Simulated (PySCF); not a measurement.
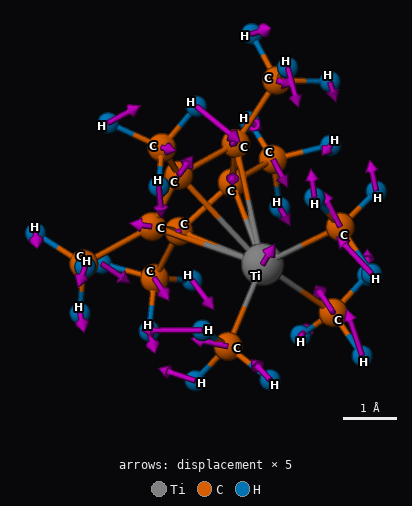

A relaxation of C$_{13}$H$_{24}$Ti. The starting structure is drawn; purple arrows show the displacements, 5 times their true length. The two geometries are superimposed by the best rigid fit.

A ball-and-stick model, seen from a free direction.

The start comes from GFN2-xTB. Its atoms were then displaced at random by about 0.03 Å.

Method: PBE0-D3(BJ)/def2-SVP geometry optimisation, gas phase (PySCF 2.14.0, density-fitted response routines). 

Describe the change and its energy.

An H atom moves most after the best rigid fit: 0.25 Å. By element the largest moves are H 0.25 Å, C 0.19 Å, Ti 0.10 Å. Among the contacts that change: C–Ti 2.256 → 2.369 Å, C–C 1.524 → 1.422 Å, C–Ti 1.983 → 2.082 Å, C–H 1.008 → 1.103 Å. Among the angles between lasting bonds that change: Ti–C–H 115.7° → 103.6°, Ti–C–H 103.3° → 115.1°, Ti–C–H 114.5° → 103.5°. The energy falls by 42.1 kcal/mol in 16 geometry steps. The run took 15 min on 2 threads of Intel(R) Xeon(R) CPU @ 2.60GHz, with other jobs on the host.
